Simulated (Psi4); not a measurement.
# MoCl2O2 (SMILES O=[Mo](=O)(Cl)Cl) at revPBE/def2-SVP (core potential)

What is the vertical ionisation energy of MoCl2O2 at revPBE/def2-SVP (core potential)? 

The results are computed with Psi4 1.11.

10 further runs of the same task are left out: 8 that didn't finish, 2 set aside as unsound or not needed.

## 1. The system as given

The species is MoCl2O2 (5 atoms), meant as a singlet with charge 0. As SMILES, `O=[Mo](=O)(Cl)Cl`. The coordinates come from a PBE0-D4/def2-TZVP relaxation.

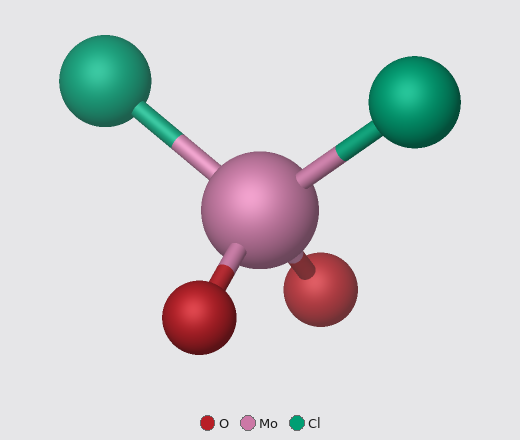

The structure, seen from a chosen angle (oxygen red, molybdenum pink, chlorine teal).

## 2. A single-point energy at revPBE/def2-SVP (core potential)

The input, job.py:

```python
import psi4

psi4.set_memory(2200000000)
psi4.set_num_threads(1)
psi4.core.set_output_file('output.dat', False)

geom = psi4.geometry("""
0 1
O
Mo 1 1.662994
O 2 1.662998 1 106.77238
Cl 2 2.241655 1 109.56965 3 118.58062
Cl 2 2.241605 1 109.56099 3 -118.57057
symmetry c1
""")

options = {'basis': 'def2-SVP', 'puream': True, 'e_convergence': 1e-09, 'd_convergence': 1e-08, 'scf_type': 'pk', 'dft_radial_points': 99, 'dft_spherical_points': 590}
psi4.set_options(options)

energy_value, wavefunction = psi4.energy("revpbe", molecule=geom, return_wfn=True)
psi4.oeprop(wavefunction, "MULLIKEN_CHARGES", "QUADRUPOLE", "DIPOLE", title="REVPBE")
print(f'total energy {energy_value:.8f} hartree = {energy_value * 27.211386:.5f} eV')
```

Run with:

```sh
python job.py
```

output.dat:

```text
[...]
    !!!  WARNING: ECP capability is in beta. Please check occupations closely.  !!!
[...]
  Running in c1 symmetry.
[...]
  Nuclear repulsion =  327.309704191782544
[...]
  Multiplicity = 1
[...]
  Nalpha       = 32
  Nbeta        = 32
[...]
    Number of basis functions: 95
[...]
   @RKS iter   1: -1137.60441170519744    3.99967e-01   1.67370e-02 DIIS/ADIIS
[...]
   @RKS iter  16: -1138.70265281875663   -2.50111e-12   2.06613e-09 DIIS
[...]
    Orbital Energies [Eh]
    ---------------------
    Doubly Occupied:
       1A   -100.691185     2A   -100.691160     3A    -18.831822
       4A    -18.831818     5A     -9.215047     6A     -9.215028
       7A     -7.036069     8A     -7.036059     9A     -7.031749
      10A     -7.031736    11A     -7.030574    12A     -7.030569
      13A     -2.572765    14A     -1.626996    15A     -1.618261
      16A     -1.605575    17A     -0.864557    18A     -0.857488
      19A     -0.772504    20A     -0.768173    21A     -0.423405
      22A     -0.413797    23A     -0.409617    24A     -0.406374
      25A     -0.393760    26A     -0.370522    27A     -0.344355
      28A     -0.325211    29A     -0.322952    30A     -0.313541
      31A     -0.312613    32A     -0.303031
[...]
  @RKS Final Energy: -1138.70265281875663
   => Energetics <=
    Nuclear Repulsion Energy =            327.3097041917825436
    One-Electron Energy =               -2244.7366195839631473
    Two-Electron Energy =                 860.0278399753635767
    DFT Exchange-Correlation Energy =     -81.3035774019396911
    Empirical Dispersion Energy =           0.0000000000000000
    VV10 Nonlocal Energy =                  0.0000000000000000
    Total Energy =                      -1138.7026528187566328
[...]
 Multipole Moments:
 ------------------------------------------------------------------------------------
     Multipole            Electronic (a.u.)      Nuclear  (a.u.)        Total (a.u.)
 ------------------------------------------------------------------------------------
 L = 1.  Multiply by 2.5417464519 to convert [e a0] to [Debye]
 Dipole X            :          0.0025565           -0.0025812           -0.0000247
 Dipole Y            :        -13.1384987           13.4912880            0.3527893
 Dipole Z            :         -9.7621270           10.0242595            0.2621325
 Magnitude           :                                                    0.4395154
 L = 2.  Multiply by 1.3450342976 to convert [e a0^2] to [Debye ang]
 Quadrupole XX       :       -460.0318605          417.7535204          -42.2783400
 Quadrupole XY       :         -0.0232090            0.0229050           -0.0003040
[...]
  Mulliken Charges: (a.u.)
   Center  Symbol    Alpha    Beta     Spin     Total
       1     O     4.13079  4.13079  0.00000 -0.26158
       2    MO     6.59424  6.59424  0.00000  0.81151
       3     O     4.13079  4.13079  0.00000 -0.26159
       4    CL     8.57209  8.57209  0.00000 -0.14419
       5    CL     8.57208  8.57208  0.00000 -0.14415
   Total alpha = 32.00000, Total beta = 32.00000, Total charge =  0.00000
```

Standard output:

```text
total energy -1138.70265282 hartree = -30985.67743 eV
```

Run time: 11 s. Hardware: 1 thread of Intel Xeon 6975P-C (Granite Rapids), shared host; peak memory 0.93 GiB.

## 3. The doublet cation

The input, calc.dat:

```
memory 2200 MB

molecule {
  1 2
  O
  Mo 1 r2
  O 2 r3 1 a3
  Cl 2 r4 1 a4 3 d4
  Cl 2 r5 1 a5 3 d5

  r2 = 1.662994
  r3 = 1.662998
  a3 = 106.77238
  r4 = 2.241655
  a4 = 109.56965
  d4 = 118.58062
  r5 = 2.241605
  a5 = 109.56099
  d5 = -118.57057
  units angstrom
  symmetry c1
  no_reorient
  no_com
}

set globals {
  basis def2-SVP
  reference uks
  puream true
  e_convergence 1e-09
  d_convergence 1e-08
  scf_type pk
  dft_radial_points 99
  dft_spherical_points 590
  maxiter 100
}

e_tot = energy("revpbe")
```

Run with:

```sh
psi4 calc.dat calc.out -n 1
```

calc.out:

```text
[...]
    !!!  WARNING: ECP capability is in beta. Please check occupations closely.  !!!
[...]
  Running in c1 symmetry.
[...]
  Nuclear repulsion =  327.309704191782544
[...]
  Multiplicity = 2
[...]
  Nalpha       = 32
  Nbeta        = 31
[...]
    Number of basis functions: 95
[...]
   @UKS iter   1: -1137.12878986053215    9.10432e-01   1.67535e-02 ADIIS/DIIS
[...]
   @UKS iter  35: -1138.28374146212286   -4.59295e-11   8.47913e-09 DIIS
[...]
   @S^2 Observed:                7.589962398E-01
[...]
    Orbital Energies [Eh]
    ---------------------
    Alpha Occupied:
       1A   -100.930459     2A   -100.930434     3A    -19.099183
       4A    -19.099179     5A     -9.453239     6A     -9.453220
       7A     -7.273373     8A     -7.273365     9A     -7.272184
      10A     -7.272182    11A     -7.268508    12A     -7.268496
      13A     -2.809300    14A     -1.867214    15A     -1.855095
      16A     -1.839715    17A     -1.124997    18A     -1.117589
      19A     -1.003587    20A     -0.999290    21A     -0.678419
      22A     -0.657415    23A     -0.646561    24A     -0.641706
      25A     -0.625678    26A     -0.600682    27A     -0.577029
      28A     -0.575934    29A     -0.554897    30A     -0.552324
      31A     -0.546929    32A     -0.535786
[...]
  @UKS Final Energy: -1138.28374146212286
   => Energetics <=
    Nuclear Repulsion Energy =            327.3097041917825436
    One-Electron Energy =               -2229.4867324907104376
    Two-Electron Energy =                 844.8088138380843475
    DFT Exchange-Correlation Energy =     -80.9155270012795000
    Empirical Dispersion Energy =           0.0000000000000000
    VV10 Nonlocal Energy =                  0.0000000000000000
    Total Energy =                      -1138.2837414621228618
[...]
 Multipole Moments:
 ------------------------------------------------------------------------------------
     Multipole            Electronic (a.u.)      Nuclear  (a.u.)        Total (a.u.)
 ------------------------------------------------------------------------------------
 L = 1.  Multiply by 2.5417464519 to convert [e a0] to [Debye]
 Dipole X            :          0.0025904           -0.0025812            0.0000092
 Dipole Y            :        -13.1279331           13.4912880            0.3633549
 Dipole Z            :         -9.7542698           10.0242595            0.2699896
 Magnitude           :                                                    0.4526822
[...]
```

It took 28 s on 1 thread of Intel Xeon 6975P-C (Granite Rapids), shared host; peak memory 0.94 GiB.

## 4. Summary of results

Level: revPBE/def2-SVP (core potential).

```
                                          quantity           value
                     singlet MoCl2O2: total energy  -1138.70265 Eh
                    singlet MoCl2O2: dipole moment          1.12 D
                      singlet MoCl2O2: HOMO energy        -8.25 eV
                      singlet MoCl2O2: LUMO energy        -4.29 eV
                    singlet MoCl2O2: HOMO–LUMO gap         3.96 eV
                      doublet cation: total energy  -1138.28374 Eh
doublet cation: HOMO energy (highest over α and β)       -14.48 eV
 doublet cation: LUMO energy (lowest over α and β)       -14.46 eV
                              doublet cation: ⟨S²⟩           0.759
vertical ionisation energy (to the doublet cation)       11.399 eV
```

In words: The vertical ionisation energy comes to 11.40 eV (263 kcal/mol). The negative HOMO energy of the first species, 8.25 eV, lies 3.15 eV below that difference. Mulliken charges (singlet MoCl2O2) run from -0.26 on O3 to +0.81 on Mo2.
